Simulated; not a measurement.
**Run report: Cs2O3, geometry relaxation**

System: Cs2O3 (P6/mmm, 5 atoms in the cell).
Method: DFT PBE, scalar-relativistic, plane waves, PAW, no spin polarisation.

The structure was made by a generator, so it may or may not be a known phase. Figures and captions count atoms from 1; the log counts them from 0 in places.

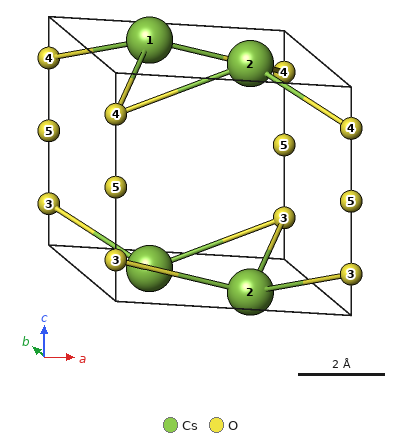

**Figure 1.** The structure as given in the input (ball-and-stick view of the cell of the calculation, seen slightly off an axis; atoms are numbered from 1 in the order of the input).

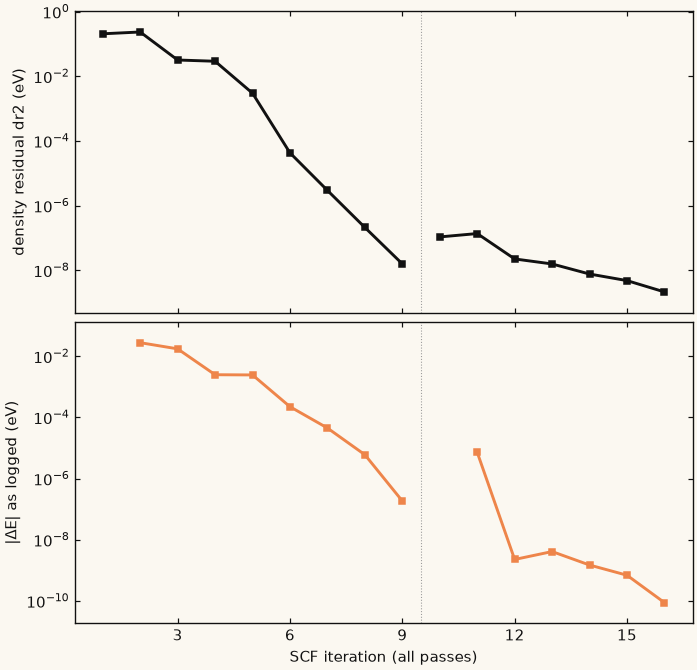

**Figure 2.** Convergence of the self-consistent field: density residual dr2 and size of the energy change against the SCF iteration. The dotted lines part the SCF passes of the relaxation: geometry steps, rejected trials and re-solves on a re-selected basis. The passes take 9 and 7 iterations.

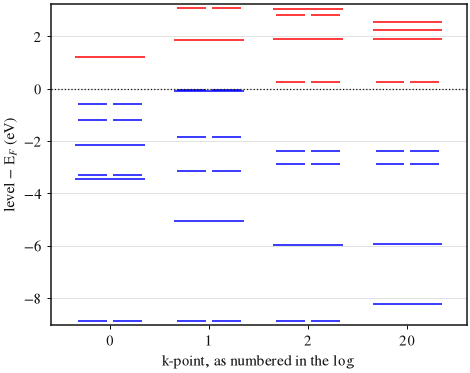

**Figure 3.** Kohn–Sham levels near the Fermi level (dotted) at the few k-points that the log prints; levels within 0.02 eV of each other stand side by side. The system is metallic on the full mesh.

These pictures come from the run below.

## The input
```yaml
crystal:
  lattice:
    - [5.6506015453, 0.0, 0.0]
    - [-2.8253007726, 4.8935644849, 0.0]
    - [0.0, 0.0, 5.4853897337]
  atoms:
    - { symbol: Cs, position: [0.3333333333, 0.6666666667, 0.0] }
    - { symbol: Cs, position: [0.6666666667, 0.3333333333, 0.0] }
    - { symbol: O, position: [0.0, 0.0, 0.181088808] }
    - { symbol: O, position: [0.0, 0.0, 0.818911192] }
    - { symbol: O, position: [0.0, 0.0, 0.5] }
basis:
  ecutwfc: 420
kpoints:
  mp_grid: { grid: [6, 6, 4] }
hamiltonian:
  xc: pbe
scf:
  occupations: { method: gaussian, width: 0.1 }
  lower_state_search: "off"
output:
  forces: true
  stress: true
  eigenvalues: true
relax:
  adjacent_minimum: "off"
  f_tol: 0.04
  max_steps: 70
  cell: { stress_tol: 0.4 }
```

Launch command:
```bash
dft run input.yaml --threads 1 --pin off --max-ram 2048MiB --backend cpu --events-out ev --progress --plain --runs-dir out
```

## Log
```
Engine: dft, aarch64-unknown-linux-gnu
Pseudopotentials: kind: paw
Pseudopotential: Cs, paw, valence charge 9, recommended cutoff 420 eV (normal), Cs.paw
Pseudopotential: O, paw, valence charge 6, recommended cutoff 420 eV (normal), O.paw
Functional definition: PBE
  parameter kappa = 0.804
  parameter beta = 0.06672455060314922
  exchange = pbe_x(kappa = kappa, mu = beta*pi^2/3)
  correlation = pbe_c(beta = beta)
Crystal: 5 atoms, lattice volume = 151.680 Å³
Basis set: ecut = 420 eV, 2935 PW (Γ), exchange–correlation on 80×80×80 points (8 copies of the dense FFT grid, shifted against one another)
Bands: 23, of which v1, the nominal top of the filled ones, is band 18 counted from 1 (17 counted from 0)
Symmetry: 24 space group operations
Space group: P6/mmm (ITA 191), of the structure as read, at distance tolerance 5.3e-5 Å
k-points: 21 of 144
Non-local potential: Cs, projectors of the file, l = 0: 3, l = 1: 2, l = 2: 2, l = 3: 2
Non-local potential: O, projectors of the file, l = 0: 2, l = 1: 2, l = 2: 1
PAW form: soft (Blöchl's): semilocal exchange-correlation on the pseudo side does not see the compensation charge
PAW one-centre angular grid: Cs, 194 points (default); XC on 64 Gauss nodes
PAW one-centre angular grid: O, 110 points (default); XC on 64 Gauss nodes
Initial density: superposition of atomic densities (neutral atoms: chi_scale 0, normalization atom), corrected by the library's trained network
Initial wavefunctions: pseudopotential atomic-orbital guess
Functional: x = pbe(κ = 0.804, μ = 0.2195149727645171), c = pbe(β = 0.06672455060314922)
SCF iter   1: F=—  HF=-13036.353256 eV  |F-HF|=—  |Δ(HF+E_count)|=         —  Δρ=1.49e-2  dr2=2.05e-1  ethr=1.77e-3  ⟨swp⟩=9.0  Hψ=2717  notcnv=0
preconditioner: auto → LDOS  [insulator: Δε(μ)=0.259 eV  Ē_g=10.492 eV  σ=0.100 eV  W_gap=0.65  n_scr=20 (ndim 8)  ℏωp=17.1 eV  f_vac=0.219  D(μ)=8.99/eV (n_scr^D=82)  ε∞_Penn≈3.6  β→1.0]
SCF iter   2: F=—  HF=-13036.325566 eV  |F-HF|=—  |Δ(HF+E_count)|=   2.77e-2  Δρ=1.70e-2  dr2=2.33e-1  ethr=5.68e-4  ⟨swp⟩=2.2  Hψ=1085  notcnv=0  defer=7
SCF iter   3: F=—  HF=-13036.308137 eV  |F-HF|=—  |Δ(HF+E_count)|=   1.74e-2  Δρ=5.01e-3  dr2=3.17e-2  ethr=5.68e-4  ⟨swp⟩=2.0  Hψ=536  notcnv=0  defer=7
SCF iter   4: F=—  HF=-13036.305658 eV  |F-HF|=—  |Δ(HF+E_count)|=   2.48e-3  Δρ=4.89e-3  dr2=2.90e-2  ethr=8.80e-5  ⟨swp⟩=2.2  Hψ=711  notcnv=0  defer=7
SCF iter   5: F=—  HF=-13036.303223 eV  |F-HF|=—  |Δ(HF+E_count)|=   2.44e-3  Δρ=1.40e-3  dr2=2.98e-3  ethr=8.07e-5  ⟨swp⟩=1.0  Hψ=586  notcnv=0  defer=7
SCF iter   6: F=—  HF=-13036.303000 eV  |F-HF|=—  |Δ(HF+E_count)|=   2.23e-4  Δρ=2.20e-4  dr2=4.26e-5  ethr=8.28e-6  ⟨swp⟩=1.7  Hψ=514  notcnv=0  defer=7
SCF iter   7: F=—  HF=-13036.303045 eV  |F-HF|=—  |Δ(HF+E_count)|=   4.48e-5  Δρ=6.63e-5  dr2=2.94e-6  ethr=1.18e-7  ⟨swp⟩=2.0  Hψ=817  notcnv=0  defer=7
SCF iter   8: F=—  HF=-13036.303051 eV  |F-HF|=—  |Δ(HF+E_count)|=   5.99e-6  Δρ=2.16e-5  dr2=2.10e-7  ethr=8.16e-9  ⟨swp⟩=2.0  Hψ=817  notcnv=0  defer=7
SCF iter   9: F=-13036.303051 eV  HF=-13036.303051 eV  |F-HF|=1.35e-8  |Δ(HF+E_count)|=   1.84e-7  Δρ=5.26e-6  dr2=1.57e-8  ethr=2.78e-10  ⟨swp⟩=6.6  Hψ=2123  notcnv=0
SCF 1 converged in 9 iterations: F = -13036.303051 eV  dr2 = 1.57e-8
  greatest PAW one-centre occupation: 0.925 electrons in one spin orbital (limit 2), on the Cs atom at site 1 (counted from 0), in its partial waves of l = 0
relax step   1: F+E_penalty+E_count = -13036.30305119 eV  Δ(F+E_penalty+E_count) = +0.000e0 eV  max|allowed force component| = 7.714e-4 eV/Å  Δτ_max = 0.0000 Å  P = +0.013 GPa  Ω = 151.680 Å³  (9 SCF iters, dr2 threshold 1.00e-7 eV, accepted)
Initial density: handed on by an earlier stage of this run
Initial wavefunctions: pseudopotential atomic-orbital guess (no wavefunctions were taken with the density)
iter 1 solved again at ethr=8.89e-8 eV; its pass at ethr=3.10e-3 eV (dr2=3.20e-5 eV) is discarded
SCF iter   1: F=—  HF=-13036.303044 eV  |F-HF|=—  |Δ(HF+E_count)|=         —  Δρ=1.02e-5  dr2=1.07e-7  ethr=8.89e-8  ⟨swp⟩=3.4  Hψ=4143  notcnv=0
preconditioner: auto → LDOS  [insulator: Δε(μ)=0.266 eV  Ē_g=10.384 eV  σ=0.100 eV  W_gap=0.73  n_scr=20 (ndim 8)  ℏωp=17.1 eV  f_vac=0.231  D(μ)=10.39/eV (n_scr^D=108)  ε∞_Penn≈3.7  β→1.0]
SCF iter   2: F=—  HF=-13036.303051 eV  |F-HF|=—  |Δ(HF+E_count)|=   7.19e-6  Δρ=1.61e-5  dr2=1.36e-7  ethr=2.96e-10  ⟨swp⟩=2.8  Hψ=923  notcnv=0
SCF iter   3: F=—  HF=-13036.303051 eV  |F-HF|=—  |Δ(HF+E_count)|=   2.25e-9  Δρ=5.87e-6  dr2=2.23e-8  ethr=2.96e-10  ⟨swp⟩=1.0  Hψ=483  notcnv=0
SCF iter   4: F=—  HF=-13036.303051 eV  |F-HF|=—  |Δ(HF+E_count)|=   4.08e-9  Δρ=4.45e-6  dr2=1.56e-8  ethr=6.21e-11  ⟨swp⟩=1.0  Hψ=484  notcnv=0
SCF iter   5: F=—  HF=-13036.303051 eV  |F-HF|=—  |Δ(HF+E_count)|=   1.48e-9  Δρ=2.71e-6  dr2=7.62e-9  ethr=4.33e-11  ⟨swp⟩=1.0  Hψ=483  notcnv=0
SCF iter   6: F=—  HF=-13036.303051 eV  |F-HF|=—  |Δ(HF+E_count)|=  6.86e-10  Δρ=2.16e-6  dr2=4.77e-9  ethr=2.12e-11  ⟨swp⟩=1.0  Hψ=484  notcnv=0
SCF iter   7: F=-13036.303051 eV  HF=-13036.303051 eV  |F-HF|=1.52e-9  |Δ(HF+E_count)|=  8.73e-11  Δρ=1.43e-6  dr2=2.13e-9  ethr=8.89e-12  ⟨swp⟩=4.0  Hψ=1423  notcnv=0
SCF 2 converged in 7 iterations: F = -13036.303051 eV  dr2 = 2.13e-9
relax step   2: F+E_penalty+E_count = -13036.30305120 eV  Δ(F+E_penalty+E_count) = -5.182e-9 eV  max|allowed force component| = 7.945e-4 eV/Å  Δτ_max = 0.0000 Å  P = +0.013 GPa  Ω = 151.680 Å³  stress off target by 7.35e-2 GPa  SCF on the basis re-selected at this cell (its energy is not comparable with the rows above)  (7 SCF iters)
basis re-selected at this cell: Δ(F+E_penalty+E_count) = -5.182e-9 eV, ΔP = -0.000 GPa vs the last step (what re-selecting the basis moved, of the pressure what is left beyond the Pulay correction that the steps carried, after the strain that the cell walked since its last selection, with what the two solves' SCF thresholds leave and, on support functions, any second-order correction that the steps lacked; it is no measure of the basis error at this ecutwfc). This SCF's stress stands 7.35e-2 GPa from its target on what of the cell is left free (relax.cell.stress_tol is 4.00e-1 GPa) and its largest allowed force component is 7.95e-4 eV/Å (relax.f_tol is 4.00e-2 eV/Å): within both
SCF converged after 7 iterations
Free energy (F): -13036.303051 eV
Harris-Foulkes:  -13036.303051 eV  (|F-HF|=1.52e-9)
Internal energy: -13036.251081 eV  (E = F + TS)
E sigma→0 (E₀):  -13036.277066 eV
Entropy (-TS):   -0.051971 eV (-10.394 meV/atom)
Fermi energy:    4.288092 eV
--- Per-component energies (eV) ---
  E_band       = -187.574594
  E_kinetic    = 795.437960
  E_local      = -2222.779391  (includes V_loc(G=0)·N_el)
  E_nonlocal   = 204.904636
  E_hartree    = 854.537768
  E_xc         = -567.863457
  E_vxc        = -532.262541  (∫ρ·V_xc dr)
  E_paw        = -10602.076246  (= ΣΔE_a)
  E_vpaw       = -141.957735  (= ΣTr[D̂ρ^β])
  E_aug_tail   = 0.006740  (compensation charges beyond the density's cutoff)
  E_ewald      = -1498.419091
  E_smearing   = -0.051971  (= −TS)
  E_closure    = -0.000000  (closes the sum)
  Σ components = -13036.303051   (vs F -13036.303051, Δ=0.00e0)
--- Forces (eV/Å), atoms counted from 1 ---
  atom   1  Cs     0.00000000     0.00000000    -0.00000000
  atom   2  Cs     0.00000000     0.00000000     0.00000000
  atom   3  O      0.00000000     0.00000000    -0.00079450
  atom   4  O      0.00000000    -0.00000000     0.00079450
  atom   5  O     -0.00000000     0.00000000     0.00000000
  max |Σ_I F_I| component: 4.63e-18 eV/Å
--- Stress (GPa, compression-positive) ---
       -0.016723       0.000000      -0.000000
        0.000000      -0.016723       0.000000
       -0.000000       0.000000       0.073548
  P = ⅓ Tr σ = 0.0134 GPa (0.134 kbar)
--- Band table (eV; the first three rows and the last of 21) ---
  k-point 0: bands = ["-19.2397", "-18.3063", "-14.5402", "-11.7544", "-10.8190", "-6.7776", "-6.7776", "-5.9230", "-5.0752", "-4.5814", "-4.5814", "0.8458", "0.9898", "0.9898", "2.1389", "3.0844", "3.0844", "3.7167", "3.7167", "5.4915", "7.7038", "7.7038", "7.9807"]
  k-point 1: bands = ["-19.2385", "-18.3057", "-14.3713", "-12.5733", "-9.9545", "-6.7751", "-6.7751", "-5.9563", "-5.0948", "-4.5769", "-4.5769", "-0.7740", "1.1370", "1.1370", "2.4577", "2.4577", "4.1912", "4.2380", "4.2380", "6.1415", "7.3699", "7.3699", "7.9713"]
  k-point 2: bands = ["-19.2372", "-18.3050", "-14.0909", "-13.1924", "-9.3726", "-6.7727", "-6.7727", "-5.9886", "-5.1143", "-4.5725", "-4.5725", "-1.6804", "1.4166", "1.4166", "1.9186", "1.9186", "4.5394", "4.5394", "6.1780", "7.1131", "7.1131", "7.3446", "7.5874"]
  k-point 20: bands = ["-18.7982", "-18.7982", "-14.0880", "-13.2335", "-9.3668", "-7.0084", "-5.6517", "-5.6517", "-5.5990", "-5.5990", "-3.9546", "-1.6621", "1.4105", "1.4105", "1.9181", "1.9181", "4.5461", "4.5461", "6.1815", "6.5152", "6.8209", "7.7349", "8.2629"]
--- Relaxed structure (1 steps of the walk, 1 accepted, 1 SCFs on fresh bases) ---
  F+E_penalty+E_count = -13036.30305120 eV   max|allowed force component| = 7.945e-4 eV/Å   (the final SCF, on the basis selected at the relaxed cell)
  cell:  # Å, volume = 151.6797 Å³
    - [5.650601545303807, -2.8867641627655344e-11, 0.0]
    - [-2.8253007726269037, 4.893564484911137, 0.0]
    - [0.0, 0.0, 5.4853897337]
  atoms:
    - { symbol: Cs, position: [0.33333333333333326, 0.6666666666666667, 0.0] }
    - { symbol: Cs, position: [0.6666666666666667, 0.33333333333333326, 0.0] }
    - { symbol: O, position: [0.0, 0.0, 0.181088808] }
    - { symbol: O, position: [0.0, 0.0, 0.8189111919999998] }
    - { symbol: O, position: [0.0, 0.0, 0.5] }
```

## Trajectory as extended XYZ (Å, eV, eV/Å), 2 frames, from step=1 to step=2
```
5
Lattice="5.6506 0.0000 0.0000 -2.8253 4.8936 0.0000 0.0000 0.0000 5.4854" Properties=species:S:1:pos:R:3:forces:R:3 step=1 energy=-13036.30305 pressure_GPa=0.01
Cs    0.0000    3.2624    0.0000    0.0000   0.0000   0.0000
Cs    2.8253    1.6312    0.0000    0.0000   0.0000   0.0000
O     0.0000    0.0000    0.9933    0.0000   0.0000  -0.0008
O     0.0000    0.0000    4.4920    0.0000   0.0000   0.0008
O     0.0000    0.0000    2.7427    0.0000   0.0000   0.0000
5
Lattice="5.6506 0.0000 0.0000 -2.8253 4.8936 0.0000 0.0000 0.0000 5.4854" Properties=species:S:1:pos:R:3:forces:R:3 step=2 energy=-13036.30305 pressure_GPa=0.01
Cs    0.0000    3.2624    0.0000    0.0000   0.0000   0.0000
Cs    2.8253    1.6312    0.0000    0.0000   0.0000   0.0000
O     0.0000    0.0000    0.9933    0.0000   0.0000  -0.0008
O     0.0000    0.0000    4.4920    0.0000   0.0000   0.0008
O     0.0000    0.0000    2.7427    0.0000   0.0000   0.0000
```

## Results in brief

- outcome: converged
- space group (tolerance 0.01 Å): P6/mmm (191)
- electrons treated: 36
- free energy: −13036.3031 eV
- Fermi energy: 4.288 eV
- gap on the k-point mesh: none (metallic)
- pressure: 0.01 GPa
- final volume: 151.68 Å³
- largest force (length of the vector) at the end: 0.001 eV/Å
- final cell: a = 5.651 Å, b = 5.651 Å, c = 5.485 Å, α = 90.00°, β = 90.00°, γ = 120.00°
- hardware: 1 thread of Arm Neoverse V1, 24 GiB of memory available, shared host
- wall time: 11 s
- peak memory: 0.4 GiB
